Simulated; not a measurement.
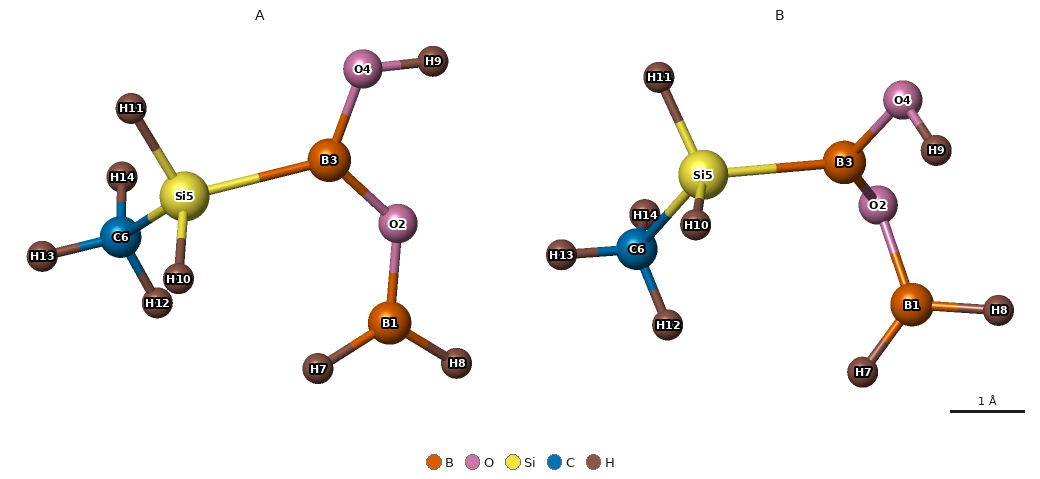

Two geometries of CH$_{8}$B$_{2}$O$_{2}$Si, drawn at one scale. One is the start of a relaxation, the other its converged end. Style: ball-and-stick. Shown from a free direction.

All numbers below come from an electronic-structure code, RKS revPBE-D4/def2-SVP. Set-up: no spin polarisation; force threshold 0.02 eV/Å; at most 50 steps.

Which of the two is the end point?

Structure A is the relaxed one. The run was meant to prepare an end point of a later path (hydrogen shift) calculation, from a guessed geometry; whether the relaxed structure still is that end point isn't judged here. H9 moves most after the best rigid fit: 1.60 Å. Largest moves by element: H 1.60 Å, O 1.07 Å, B 0.41 Å, Si 0.31 Å, C 0.27 Å. Near-neighbour distances that change, for instance: B1–O2 1.467 → 1.368 Å, B1–H7 1.136 → 1.221 Å, Si5–H10 1.443 → 1.510 Å, B3–Si5 1.981 → 2.047 Å. Bond angles that change, for instance: B1–O2–B3 104.5° → 127.9°, B3–O4–H9 100.9° → 110.9°, O2–B3–O4 124.0° → 116.5°. Among other motions, groups turn about B1–O2 by about 95°, B3–O4 by about 85°, O2–B3 by about 75°. The energy falls by 45.6 kcal/mol in 24 accepted moves (25 points after the start). Largest force component: 3.9 eV/Å at the start, 0.012 eV/Å at the end. The line search rejected the trial step at point 22 of the run, counted from 0. The run took 51 s on 2 threads of Intel(R) Xeon(R) Platinum 8488C (Sapphire Rapids) (shared host), peak memory 0.19 GiB.
